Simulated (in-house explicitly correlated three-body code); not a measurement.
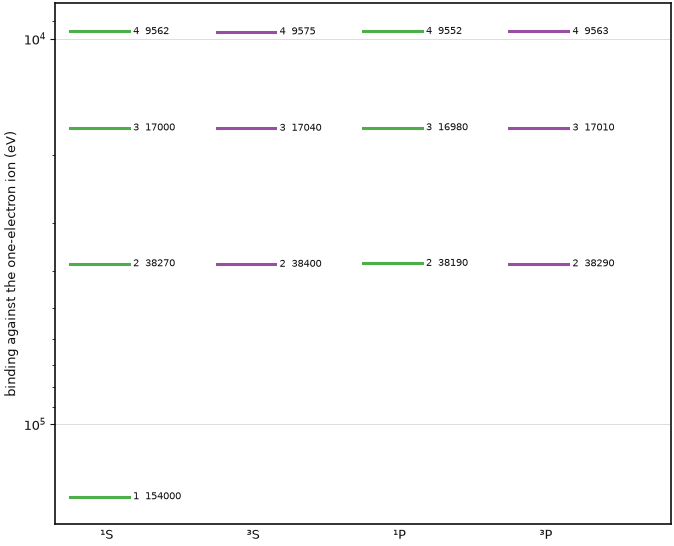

Two electrons around a point charge of unknown size. Computed variationally in 260 exponentially correlated functions with an in-house code, non-relativistic, converged to about 10⁻⁸ of the energy. The plot shows the bound S and P states that converged, by term and principal number n, on a logarithmic scale of binding.

Question: What is the nuclear charge?

Answer: Z = 107 (bohrium). The outer electron of the excited states sees a charge of Z − 1, so they are bound by about 13.6 (Z − 1)²/n² eV. The ground state is bound by 154.0 keV. The n = 2 states drawn run, from the deepest, 2 ³S (38.40 keV), 2 ³P (38.29 keV), 2 ¹S (38.27 keV), 2 ¹P (38.19 keV). Exchange puts 2 ³S below 2 ¹S by 126.0 eV and 2 ³P below 2 ¹P by 97.1 eV. Quantum defects n − (Z − 1)/√(2 E(binding)): 2 ³S 0.005, 2 ³P 0.002, 2 ¹S 0.001, 2 ¹P −0.001.

The calculation behind this took 69 s (wall time) on one thread of Arm Neoverse N1. The host was shared with other jobs.
